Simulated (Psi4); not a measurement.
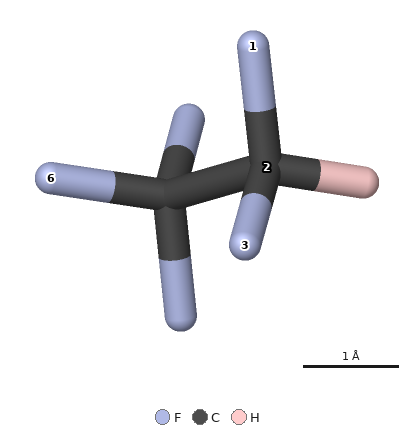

**Figure 1.** The input geometry (stick view, seen at a tilt; atoms are numbered from 1 in the order of the input). Bond lengths as drawn: C–C 1.53 Å, C–F 1.32 to 1.34 Å and C–H 1.09 Å.

Property calculation of C2HF5

The run: property calculation of C2HF5, SMILES FC(F)C(F)(F)F. Method and program: SCAN/6-311+G**, RKS (Psi4 1.11).

The geometry comes from this level: PBE0-D4/def2-TZVP.

**The input (c2hf5.in)**
```
memory 1600 MB

molecule molecule1 {
  0 1
  F      1.108900    -0.553860     1.234420
  C      0.191970    -0.710550     0.267130
  F     -0.910270    -1.264250     0.795780
  C     -0.167930     0.666540    -0.306450
  F      0.918210     1.227580    -0.833280
  F     -0.654150     1.470010     0.628030
  F     -1.077870     0.524920    -1.267700
  H      0.591130    -1.360390    -0.517920
  symmetry c1
}

set basis 6-311+G**
set reference rks
set puream true
set scf_type df
set dft_radial_points 75
set dft_spherical_points 302

E, wfn = energy('scan', return_wfn=True)
oeprop(wfn, 'DIPOLE', 'QUADRUPOLE', 'MULLIKEN_CHARGES', 'LOWDIN_CHARGES', title='SCAN')
print_variables()
```

Run on 1 thread of Intel Xeon @ 2.50GHz (Skylake/Cascade Lake), 16 GiB of memory available, shared host.

Launch command:
```bash
psi4 c2hf5.in c2hf5.out -n 1
```

**Output**
```
Psi4 1.11 release

   => Loading Basis Set <=

    Name: 6-311+G**
    Role: ORBITAL
    Keyword: BASIS

         ---------------------------------------------------------
                                   SCF
                              RKS Reference
                        1 Threads,   1525 MiB Core
         ---------------------------------------------------------

  ==> Geometry <==

    Molecular point group: c1
    Full point group: C1

    Geometry (in Angstrom), charge = 0, multiplicity = 1:

       Center              X                  Y                   Z               Mass
    ------------   -----------------  -----------------  -----------------  -----------------
         F            1.198926803121    -0.760378626454     1.154477832126    18.998403162730
         C            0.281996803121    -0.917068626454     0.187187832126    12.000000000000
         F           -0.820243196879    -1.470768626454     0.715837832126    18.998403162730
         C           -0.077903196879     0.460021373546    -0.386392167874    12.000000000000
         F            1.008236803121     1.021061373546    -0.913222167874    18.998403162730
         F           -0.564123196879     1.263491373546     0.548087832126    18.998403162730
         F           -0.987843196879     0.318401373546    -1.347642167874    18.998403162730
         H            0.681156803121    -1.566908626454    -0.597862167874     1.007825032230

  Running in c1 symmetry.

  Rotational constants: A =      0.12358  B =      0.08076  C =      0.06698 [cm^-1]
  Rotational constants: A =   3704.73680  B =   2421.13961  C =   2007.99319 [MHz]
  Nuclear repulsion =  360.708080505770283

  Charge       = 0
  Multiplicity = 1
  Electrons    = 58
  Nalpha       = 29
  Nbeta        = 29

  ==> Algorithm <==

  SCF Algorithm Type is DF.
  DIIS enabled.
  MOM disabled.
  Fractional occupation disabled.
  Guess Type is SAD.
  Energy threshold   = 1.00e-06
  Density threshold  = 1.00e-06
  Integral threshold = 1.00e-12

  ==> Primary Basis <==

  Basis Set: 6-311+G**
    Blend: 6-311+G**
    Number of shells: 74
    Number of basis functions: 160
    Number of Cartesian functions: 167
    Spherical Harmonics?: true
    Max angular momentum: 2

  ==> DFT Potential <==

   => LibXC <=

    Version 7.1.2

   => Composite Functional: SCAN <=

    Deriv               =              1
    GGA                 =           TRUE
    Meta                =           TRUE

    Exchange Hybrid     =          FALSE
    MP2 Hybrid          =          FALSE

   => Exchange Functionals <=

    1.0000   XC_MGGA_X_SCAN

   => Correlation Functionals <=

    1.0000   XC_MGGA_C_SCAN

   => LibXC Density Thresholds  <==

    XC_MGGA_C_SCAN:  1.00E-15
    XC_MGGA_X_SCAN:  1.00E-15

   => Molecular Quadrature <=

    Radial Scheme          =       TREUTLER
    Pruning Scheme         =           NONE
    Nuclear Scheme         =       TREUTLER

    Blocking Scheme        =         OCTREE
    BS radius alpha        =              1
    Pruning alpha          =              1
    Radial Points          =             75
    Spherical Points       =            302
    Total Points           =         173589
    Total Blocks           =           1358
    Max Points             =            256
    Max Functions          =            151
    Weights Tolerance      =       1.00E-15

   => Loading Basis Set <=

    Name: (6-311+G** AUX)
    Role: JKFIT
    Keyword: DF_BASIS_SCF

  ==> Integral Setup <==

  DFHelper Memory: AOs need 0.147 GiB; user supplied 0.147 GiB.
  SCF_SUBTYPE=INCORE selected. In-core MEM_DF algorithm will be used.
  Using in-core AOs.

  ==> MemDFJK: Density-Fitted J/K Matrices <==

    J tasked:                   Yes
    K tasked:                    No
    wK tasked:                   No
    Memory [MiB]:               150
    Algorithm:                 Core
    Schwarz Cutoff:           1E-12
    Mask sparsity (%):       5.1172
    Fitting Condition:        1E-10

   => Auxiliary Basis Set <=

  Basis Set: (6-311+G** AUX)
    Blend: HEAVY-AUG-CC-PVTZ-JKFIT
    Number of shells: 220
    Number of basis functions: 758
    Number of Cartesian functions: 952
    Spherical Harmonics?: true
    Max angular momentum: 4

  Cached 50.0% of DFT collocation blocks in 0.724 [GiB].

  Minimum eigenvalue in the overlap matrix is 1.6534469612E-04.
  Reciprocal condition number of the overlap matrix is 1.7390926302E-05.
    Using symmetric orthogonalization.

  ==> Pre-Iterations <==

  SCF Guess: Superposition of Atomic Densities via on-the-fly atomic UHF (no occupation information).

   -------------------------
    Irrep   Nso     Nmo
   -------------------------
     A        160     160
   -------------------------
    Total     160     160
   -------------------------

  ==> Iterations <==

                           Total Energy        Delta E     RMS |[F,P]|

   @DF-RKS iter SAD:  -575.86096207339472   -5.75861e+02   0.00000e+00
   @DF-RKS iter   1:  -575.95063675075130   -8.96747e-02   3.84238e-03 ADIIS/DIIS
   @DF-RKS iter   2:  -575.90084101532716    4.97957e-02   4.78850e-03 ADIIS/DIIS
   @DF-RKS iter   3:  -576.05468481180230   -1.53844e-01   7.76096e-04 ADIIS/DIIS
   @DF-RKS iter   4:  -576.06033924622363   -5.65443e-03   1.45020e-04 ADIIS/DIIS
   @DF-RKS iter   5:  -576.06052083117663   -1.81585e-04   4.73107e-05 DIIS
   @DF-RKS iter   6:  -576.06053683197274   -1.60008e-05   1.88878e-05 DIIS
   @DF-RKS iter   7:  -576.06053940365359   -2.57168e-06   5.12028e-06 DIIS
   @DF-RKS iter   8:  -576.06053960792769   -2.04274e-07   1.60753e-06 DIIS
   @DF-RKS iter   9:  -576.06053962827707   -2.03494e-08   5.62494e-07 DIIS
  Energy and wave function converged.

  ==> Post-Iterations <==

   Electrons on quadrature grid:
      Ntotal   =   58.0000173515 ; deviation = 1.735e-05

    Orbital Energies [Eh]
    ---------------------

    Doubly Occupied:

       1A    -24.559112     2A    -24.559105     3A    -24.557646
       4A    -24.544698     5A    -24.544693     6A    -10.306392
       7A    -10.233817     8A     -1.319979     9A     -1.266675
      10A     -1.229982    11A     -1.228710    12A     -1.208096
      13A     -0.768878    14A     -0.668678    15A     -0.600620
      16A     -0.595644    17A     -0.594369    18A     -0.550085
      19A     -0.548742    20A     -0.462496    21A     -0.459740
      22A     -0.456662    23A     -0.432008    24A     -0.420821
      25A     -0.417152    26A     -0.405023    27A     -0.400798
      28A     -0.396810    29A     -0.342542

    Virtual:

      30A      0.011333    31A      0.016330    32A      0.033499
      33A      0.049326    34A      0.082856    35A      0.089813
      36A      0.096381    37A      0.098664    38A      0.106859
      39A      0.139436    40A      0.157004    41A      0.170130
      42A      0.182427    43A      0.183160    44A      0.212329
      45A      0.215554    46A      0.241264    47A      0.268167
      48A      0.268291    49A      0.274837    50A      0.293862
      51A      0.300875    52A      0.313501    53A      0.322924
      54A      0.337722    55A      0.342697    56A      0.358446
      57A      0.366784    58A      0.381493    59A      0.386123
      60A      0.396883    61A      0.438771    62A      0.442581
      63A      0.452085    64A      0.461804    65A      0.520126
      66A      0.564805    67A      0.585693    68A      0.640655
      69A      0.676376    70A      0.696125    71A      0.715670
      72A      0.914451    73A      0.965815    74A      1.013745
      75A      1.053198    76A      1.260803    77A      1.280052
      78A      1.297274    79A      1.343264    80A      1.359295
      81A      1.377490    82A      1.390926    83A      1.392630
      84A      1.396788    85A      1.417063    86A      1.422438
      87A      1.435353    88A      1.444738    89A      1.475382
      90A      1.481419    91A      1.504829    92A      1.542242
      93A      1.553228    94A      1.653691    95A      1.720819
      96A      1.723891    97A      1.817821    98A      1.887191
      99A      1.888749   100A      1.923835   101A      1.926388
     102A      1.931023   103A      2.033142   104A      2.118850
     105A      2.134935   106A      2.422250   107A      2.686833
     108A      2.870398   109A      2.884315   110A      2.925324
     111A      2.953289   112A      3.217087   113A      3.472599
     114A      3.688657   115A      3.727448   116A      3.730815
     117A      3.741502   118A      3.745193   119A      3.752717
     120A      3.754921   121A      3.767300   122A      3.774064
     123A      3.801085   124A      3.820251   125A      3.880222
     126A      3.910807   127A      3.924225   128A      4.084824
     129A      4.087096   130A      4.154800   131A      4.193246
     132A      4.224972   133A      4.233840   134A      4.597415
     135A      4.836814   136A      4.943356   137A      4.975856
     138A      4.992140   139A      6.305056   140A      6.317981
     141A      6.337771   142A      6.347812   143A      6.384363
     144A      6.403251   145A      6.413911   146A      6.415833
     147A      6.438739   148A      6.443757   149A      6.482670
     150A      6.617774   151A      6.743488   152A      6.845044
     153A      6.895954   154A     23.513014   155A     23.644452
     156A     66.820683   157A     66.824606   158A     66.833561
     159A     66.860485   160A     66.892683

    Final Occupation by Irrep:
              A
    DOCC [    29 ]
    NA   [    29 ]
    NB   [    29 ]

  @DF-RKS Final Energy:  -576.06053962827707

   => Energetics <=

    Nuclear Repulsion Energy =            360.7080805057702833
    One-Electron Energy =               -1516.3998431633876862
    Two-Electron Energy =                 643.1116696563215100
    DFT Exchange-Correlation Energy =     -63.4804466269811982
    Empirical Dispersion Energy =           0.0000000000000000
    VV10 Nonlocal Energy =                  0.0000000000000000
    Total Energy =                       -576.0605396282770698

Computation Completed

Properties will be evaluated at   0.000000,   0.000000,   0.000000 [a0]

Properties computed using the SCF density matrix

 Multipole Moments:

 ------------------------------------------------------------------------------------
     Multipole            Electronic (a.u.)      Nuclear  (a.u.)        Total (a.u.)
 ------------------------------------------------------------------------------------

 L = 1.  Multiply by 2.5417464519 to convert [e a0] to [Debye]
 Dipole X            :         -0.5610189            0.7942605            0.2332416
 Dipole Y            :          1.4105828           -1.8196746           -0.4090919
 Dipole Z            :          0.2982158           -0.7090928           -0.4108770
 Magnitude           :                                                    0.6249621

 ------------------------------------------------------------------------------------

	total time  =         27 seconds =       0.45 minutes

Properties will be evaluated at   0.000000,   0.000000,   0.000000 [a0]

Properties computed using the SCAN density matrix

 Multipole Moments:

 ------------------------------------------------------------------------------------
     Multipole            Electronic (a.u.)      Nuclear  (a.u.)        Total (a.u.)
 ------------------------------------------------------------------------------------

 L = 1.  Multiply by 2.5417464519 to convert [e a0] to [Debye]
 Dipole X            :         -0.5610189            0.7942605            0.2332416
 Dipole Y            :          1.4105828           -1.8196746           -0.4090919
 Dipole Z            :          0.2982158           -0.7090928           -0.4108770
 Magnitude           :                                                    0.6249621

 L = 2.  Multiply by 1.3450342976 to convert [e a0^2] to [Debye ang]
 Quadrupole XX       :       -174.0783213          145.5745870          -28.5037343
 Quadrupole XY       :         -0.5670176           -0.5773088           -1.1443264
 Quadrupole XZ       :        -29.8515598           29.1926700           -0.6588898
 Quadrupole YY       :       -234.1937664          207.5011494          -26.6926170
 Quadrupole YZ       :         89.1456114          -87.6950485            1.4505629
 Quadrupole ZZ       :       -187.7259331          159.3597816          -28.3661515
 Traceless XX        :         24.5876857          -25.2372524           -0.6495667
 Traceless YY        :        -35.5277595           36.6893101            1.1615506
 Traceless ZZ        :         10.9400738          -11.4520577           -0.5119839

 ------------------------------------------------------------------------------------
  Mulliken Charges: (a.u.)
   Center  Symbol    Alpha    Beta     Spin     Total
       1     F     4.55893  4.55893  0.00000 -0.11786
       2     C     2.95813  2.95813  0.00000  0.08374
       3     F     4.55893  4.55893  0.00000 -0.11785
       4     C     2.88166  2.88166  0.00000  0.23667
       5     F     4.54860  4.54860  0.00000 -0.09720
       6     F     4.54570  4.54570  0.00000 -0.09140
       7     F     4.54861  4.54861  0.00000 -0.09722
       8     H     0.39945  0.39945  0.00000  0.20111

   Total alpha = 29.00000, Total beta = 29.00000, Total charge =  0.00000

  Lowdin Charges: (a.u.)
   Center  Symbol    Alpha    Beta     Spin     Total
       1     F     4.54060  4.54060  0.00000 -0.08120
       2     C     2.93726  2.93726  0.00000  0.12549
       3     F     4.54060  4.54060  0.00000 -0.08121
       4     C     2.98402  2.98402  0.00000  0.03197
       5     F     4.51881  4.51881  0.00000 -0.03762
       6     F     4.51042  4.51042  0.00000 -0.02085
       7     F     4.51882  4.51882  0.00000 -0.03765
       8     H     0.44946  0.44946  0.00000  0.10107

  Total alpha = 29.00000, Total beta = 29.00000, Total charge =  0.00000

  Variable Map:
  ----------------------------------------------------------------------------
  "CURRENT ENERGY"              =>    -576.060539628277
  "CURRENT REFERENCE ENERGY"    =>    -576.060539628277
  "DD SOLVATION ENERGY"         =>       0.000000000000
  "DFT FUNCTIONAL TOTAL ENERGY" =>    -576.060539628277
  "DFT TOTAL ENERGY"            =>    -576.060539628277
  "DFT VV10 ENERGY"             =>       0.000000000000
  "DFT XC ENERGY"               =>     -63.480446626981
  "GRID ELECTRONS ALPHA"        =>      29.000008675762
  "GRID ELECTRONS BETA"         =>      29.000008675762
  "GRID ELECTRONS TOTAL"        =>      58.000017351525
  "NUCLEAR REPULSION ENERGY"    =>     360.708080505770
  "ONE-ELECTRON ENERGY"         =>   -1516.399843163388
  "PCM POLARIZATION ENERGY"     =>       0.000000000000
  "PE ENERGY"                   =>       0.000000000000
  "SCF ITERATION ENERGY"        =>    -576.060539628277
  "SCF ITERATIONS"              =>       9.000000000000
  "SCF TOTAL ENERGY"            =>    -576.060539628277
  "TWO-ELECTRON ENERGY"         =>     643.111669656322
  "XC GRID RADIAL POINTS"       =>      75.000000000000
  "XC GRID SPHERICAL POINTS"    =>     302.000000000000
  "XC GRID TOTAL POINTS"        =>  173589.000000000000

  Array Variable Map:
  ----------------------------------------------------------------------------
  "CURRENT DIPOLE"              =>       0.233241618855 ... -0.410876960497 1 by 3
  "SCAN DIPOLE"                 =>       0.233241618855 ... -0.410876960497 1 by 3
  "SCAN QUADRUPOLE"             =>     -28.503734307509 ... -28.366151490829 1 by 6
  "SCF DIPOLE"                  =>       0.233241618855 ... -0.410876960497 1 by 3
  "SCF TOTAL ENERGIES"          =>    -575.860962073395 ... -576.060539628277 1 by 10

    Psi4 run time: 0:00:27.74
```

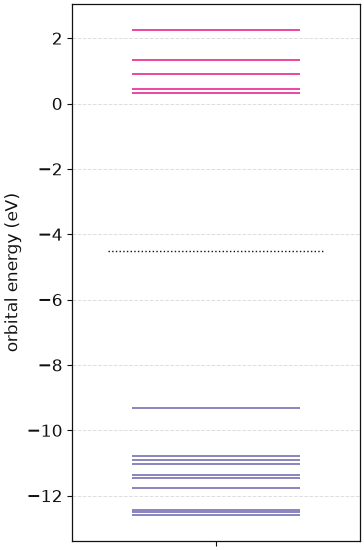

**Figure 2.** Orbital energies near the frontier; the dotted line parts filled from empty levels, and levels within 0.02 eV of each other stand side by side. Highest filled −9.32 eV, lowest empty 0.31 eV, 9.63 eV apart.

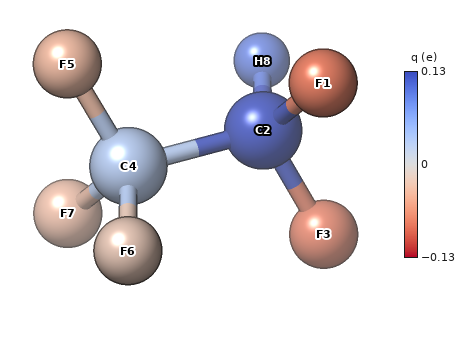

**Figure 3.** Löwdin charges, as the colour of each atom (ball-and-stick view, seen at a tilt; atoms are numbered from 1 in the order of the input). By element: F −0.08 to −0.02, C +0.03 to +0.13 and H +0.10 e.

**Summary**

| quantity | value |
| --- | --- |
| outcome | converged |
| total energy | −576.060540 hartree |
| basis functions | 160 |
| HOMO | −9.32 eV |
| LUMO | 0.31 eV |
| dipole moment | 1.59 D |
| wall time | 29 s |
| peak memory | 1.1 GiB |
